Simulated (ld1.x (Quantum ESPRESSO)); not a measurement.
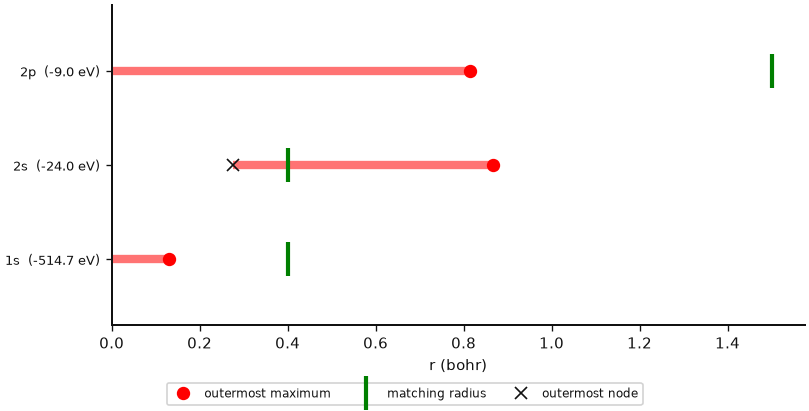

Fig. 1: Outer shells of the all-electron reference atom: each bar runs from the outermost node (or the nucleus) to the outermost maximum of u(r); the tick is the radius chosen for the pseudo-wave. Shells without a tick have no pseudo-wave of their own. Levels, nodes and maxima are from ld1.x, scalar-relativistic.

- Radii against the shells: 1s: 0.40 bohr, outside the maximum; 2s: 0.40 bohr, between node and maximum; 2p: 1.50 bohr, outside the maximum. In the spherical-Bessel test 2s stands at −1.621 Ry at the top cutoff of 400 Ry, still falling, against −1.761 Ry all-electron. So the potential is too hard for plane waves up to 400 Ry. No cutoff can be given, and the search for ghost states has no verdict.

O: pseudopotential generation

System: oxygen (O, Z = 8), core none, reference valence 1s2 2s2 2p4, valence charge 8.
Method: PAW potential, PBE, scalar-relativistic, made with ld1.x (Quantum ESPRESSO) 7.5.

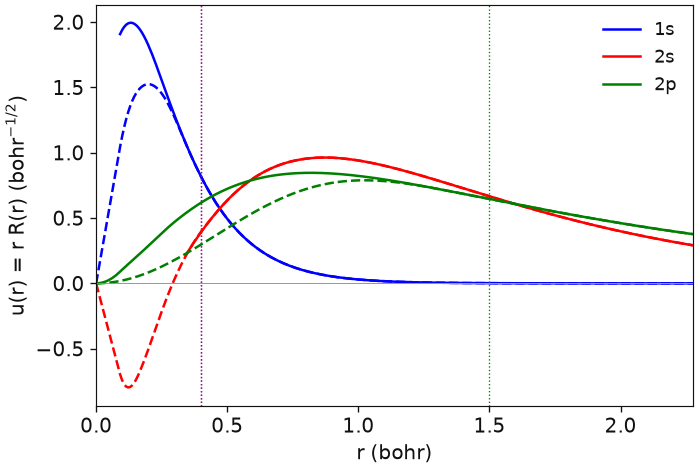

Fig. 2: Pseudo-waves (dashed) against the all-electron radial functions (solid). Dotted lines mark the matching radii. The innermost oscillations of some all-electron curves aren't drawn. Pseudo-waves: 1s has no node; 2s has a node at about 0.3 bohr; 2p has no node. A node in 2s is allowed, since a lower shell of the same l is also in the valence.

These pictures come from the run below.

**Input**
```
 &input
   title='O', zed=8., rel=1, dft='PBE', iswitch=3,
   config='[He] 2s2 2p4 3d-2',
   nld=3, rlderiv=1.90, eminld=-40.0, emaxld=5.0, deld=0.1
 /
 &inputp
   pseudotype=3, lpaw=.true., tm=.true., lloc=-1, rcloc=1.55,
   nlcc=.false.,
   which_augfun='BESSEL', rmatch_augfun=0.30,
   file_pseudopw='O.UPF', file_wfcaegen='ae.wfc', file_wfcncgen='nc.wfc', file_beta='beta', file_chi='chi', file_wfcusgen='us.wfc'
 /
6
1S  1  0   2.00   0.00  0.30  0.40  0.0
2S  2  0   2.00   0.00  0.30  0.40  0.0
2P  2  1   4.00   0.00  1.25  1.50  0.0
2P  2  1   0.00  -0.30  1.25  1.50  0.0
3D  3  2  -2.00   0.20  1.45  1.75  0.0
3D  3  2  -2.00   2.70  1.45  1.75  0.0
 &test
   configts(1)='1s2 2s2 2p4'
 /
```

**Input of the test run**
```
 &input
   title='O', zed=8., rel=1, dft='PBE', iswitch=2,
   config='[He] 2s2 2p4 3d-2'
 /
 &test
   file_pseudo='O.UPF', nconf=8,
   configts(1)='1s2 2s2 2p4',
   configts(2)='1s2 2s2 2p3',
   configts(3)='1s2 2s2 2p2',
   configts(4)='1s2 2s2 2p1',
   configts(5)='1s2 2s0 2p6',
   configts(6)='1s2 2s2 2p3.5',
   configts(7)='1s1 2s2 2p4',
   configts(8)='1s2 2s2 2p0'
 /
```

Run as:
```bash
ld1.x < O.in > O.out
```

**Log**
```
     Program LD1 v.7.5
     --------------------------- All-electron run ----------------------------

     O
     scalar relativistic calculation

     atomic number is  8.00
     dft =PBE   lsd =0 sic =0 latt =0  beta=0.20 tr2=1.0E-14
     Exchange-correlation= PBE
                           (   1   4   3   4   0   0   0)
     mesh =1095 r(mesh) =  99.04343 a.u. xmin = -7.00 dx = 0.01250
     1 Ry =  13.60569312 eV, c = 137.03599908

     n l     nl                  e(Ry)          e(Ha)          e(eV)
     1 0     1S 1( 2.00)       -37.8295       -18.9148      -514.6969
     2 0     2S 1( 2.00)        -1.7611        -0.8806       -23.9616
     2 1     2P 1( 4.00)        -0.6637        -0.3319        -9.0308

     final scf error:  9.7E-15 reached in  23 iterations

     Etot =    -150.004152 Ry,     -75.002076 Ha,   -2040.910458 eV

     Ekin =     149.791567 Ry,      74.895784 Ha,    2038.018097 eV
     Encl =    -356.113718 Ry,    -178.056859 Ha,   -4845.173959 eV
     Eh   =      72.868749 Ry,      36.434374 Ha,     991.429835 eV
     Exc  =     -16.550750 Ry,      -8.275375 Ha,    -225.184431 eV

     normalization and overlap integrals

     s(1S/1S) =  1.000000  <r> =   0.1995  <r2> =    0.0538  r(max) =   0.1298
     s(2S/2S) =  1.000000  <r> =   1.1394  <r2> =    1.5805  r(max) =   0.8677
     s(2P/2P) =  1.000000  <r> =   1.2657  <r2> =    2.1375  r(max) =   0.8151

     ------------------------ End of All-electron run ------------------------

     --------------------- Generating PAW atomic setup --------------------

      Generating local potential from pseudized AE potential:
      Matching radius rcloc =   1.5500

      Local pseudo, rcloc= 1.561 Estimated cut-off energy=    10.16 Ry

      Computing core charge for PAW:
      Integrated core pseudo-charge :   0.00
      Wfc-us  1S rcutus= 0.405  Estimated cut-off energy=   315.11 Ry
      Wfc-us  2S rcutus= 0.405  Estimated cut-off energy=   686.53 Ry
      Wfc-us  2P rcutus= 1.485  Estimated cut-off energy=    35.62 Ry
      Wfc-us  2P rcutus= 1.485  Estimated cut-off energy=    37.55 Ry
      Wfc-us  3D rcutus= 1.769  Estimated cut-off energy=    32.47 Ry
      Wfc-us  3D rcutus= 1.769  Estimated cut-off energy=    35.40 Ry

     Required augmentation: BESSEL   radius:    0.300000
     Suggested rho cutoff for augmentation:1076.95 Ry

     Estimated PAW energy = -150.004151 Ryd

     The PAW screened D coefficients
   -53.04889   -11.83400     0.00000     0.00000     0.00000     0.00000
   -11.83400   -10.45418     0.00000     0.00000     0.00000     0.00000
     0.00000     0.00000    -1.21582    -0.73883     0.00000     0.00000
     0.00000     0.00000    -0.73883    -0.44754     0.00000     0.00000
     0.00000     0.00000     0.00000     0.00000    -0.02428    -0.03488
     0.00000     0.00000     0.00000     0.00000    -0.03488    -0.03614

     The PAW descreened D coefficients (US)
   -47.45981   -11.73159     0.00000     0.00000     0.00000     0.00000
   -11.73159   -10.53323     0.00000     0.00000     0.00000     0.00000
     0.00000     0.00000     2.85629     1.86034     0.00000     0.00000
     0.00000     0.00000     1.86034     1.21038     0.00000     0.00000
     0.00000     0.00000     0.00000     0.00000    -0.05072    -0.00372
     0.00000     0.00000     0.00000     0.00000    -0.00372     0.09046

     ------------------- End of pseudopotential generation -------------------

     --------------------------- All-electron run ----------------------------

     O
     scalar relativistic calculation

     atomic number is  8.00
     dft = SLA  PW   PBX  PBC   lsd =0 sic =0 latt =0  beta=0.20 tr2=1.0E-14
     Exchange-correlation=  SLA  PW   PBX  PBC
                           (   1   4   3   4   0   0   0)
     mesh =1095 r(mesh) =  99.04343 a.u. xmin = -7.00 dx = 0.01250
     1 Ry =  13.60569312 eV, c = 137.03599908

     n l     nl                  e(Ry)          e(Ha)          e(eV)
     1 0     1S 1( 2.00)       -37.8295       -18.9148      -514.6969
     2 0     2S 1( 2.00)        -1.7611        -0.8806       -23.9616
     2 1     2P 1( 4.00)        -0.6637        -0.3319        -9.0308

     final scf error:  9.7E-15 reached in  23 iterations

     Etot =    -150.004152 Ry,     -75.002076 Ha,   -2040.910458 eV

     Ekin =     149.791567 Ry,      74.895784 Ha,    2038.018097 eV
     Encl =    -356.113718 Ry,    -178.056859 Ha,   -4845.173959 eV
     Eh   =      72.868749 Ry,      36.434374 Ha,     991.429835 eV
     Exc  =     -16.550750 Ry,      -8.275375 Ha,    -225.184431 eV

     normalization and overlap integrals

     s(1S/1S) =  1.000000  <r> =   0.1995  <r2> =    0.0538  r(max) =   0.1298
     s(2S/2S) =  1.000000  <r> =   1.1394  <r2> =    1.5805  r(max) =   0.8677
     s(2P/2P) =  1.000000  <r> =   1.2657  <r2> =    2.1375  r(max) =   0.8151

     ------------------------ End of All-electron run ------------------------

     Computing logarithmic derivative in   1.89521

       Warning: n=1, l=0 expected 0 nodes, found 1
       Setting wfc to zero for this iteration
       (This warning will only be printed once per wavefunction)

     Computing logarithmic derivative in   1.89521
     Computing the partial wave expansion
     R is outside the sphere for l=    0 j= 0.00
     R is outside the sphere for l=    0 j= 0.00
     R is outside the sphere for l=    1 j= 0.00
     R is outside the sphere for l=    1 j= 0.00
     R is outside the sphere for l=    2 j= 0.00
     R is outside the sphere for l=    2 j= 0.00

     ---------------------- Testing the pseudopotential ----------------------

     O
     scalar relativistic calculation

     atomic number is  8.00   valence charge is  8.00
     dft = SLA  PW   PBX  PBC   lsd =0 sic =0 latt =0  beta=0.20 tr2=1.0E-14
     mesh =1095 r(mesh) =  99.04343 xmin = -7.00 dx = 0.01250

     n l     nl             e AE (Ry)        e PS (Ry)    De AE-PS (Ry)
     1 0     1S   1( 2.00)      -37.82952      -37.82878       -0.00074
     2 0     2S   1( 2.00)       -1.76114       -1.76112       -0.00003
     2 1     2P   1( 4.00)       -0.66375       -0.66375       -0.00000

     eps = 1.0E-15  iter =  6

     Etot =    -150.004152 Ry,     -75.002076 Ha,   -2040.910458 eV
     Etotps =  -150.004159 Ry,     -75.002079 Ha,   -2040.910550 eV

     Ekin =     149.807253 Ry,      74.903627 Ha,    2038.231516 eV
     Encl =    -356.130435 Ry,    -178.065218 Ha,   -4845.401415 eV
     Ehrt =      72.870496 Ry,      36.435248 Ha,     991.453613 eV
     Ecxc =     -16.551473 Ry,      -8.275737 Ha,    -225.194264 eV

     ---------------------- End of pseudopotential test ----------------------
```

**Summary**

- outcome: generated; 2s isn't converged at 400 Ry in the Bessel test; ld1.x warns of wrong node counts
- configuration tests: the test run stopped at the reference configuration (negative rho)
- lowest eigenvalue of the overlap operator S in a Bessel basis (separate test): 0.41 (s channel), from a basis that isn't converged for this channel, so the true value can be lower
- range over which the phases arctan(r u′/u) at the test radius agree within 0.05 rad (a looser test near the poles than one of phase shifts): s: up to about 2.8 Ry; p: up to about 3.3 Ry; d: over the whole range computed
- hardware: 1 CPU thread, shared host
- wall time: 0.71 s

**Remarks**

In the spherical-Bessel test 2s stands at −1.621 Ry at the top cutoff of 400 Ry, still falling, against −1.761 Ry all-electron. So the potential is too hard for plane waves up to 400 Ry. No cutoff can be given, and the search for ghost states has no verdict. ld1.x warns that it found 1 node in place of 0 for 1s. It picks states by counting nodes, so it can end on another state than the one meant. In the reference test the levels of these shells still match within 0.00074 Ry.
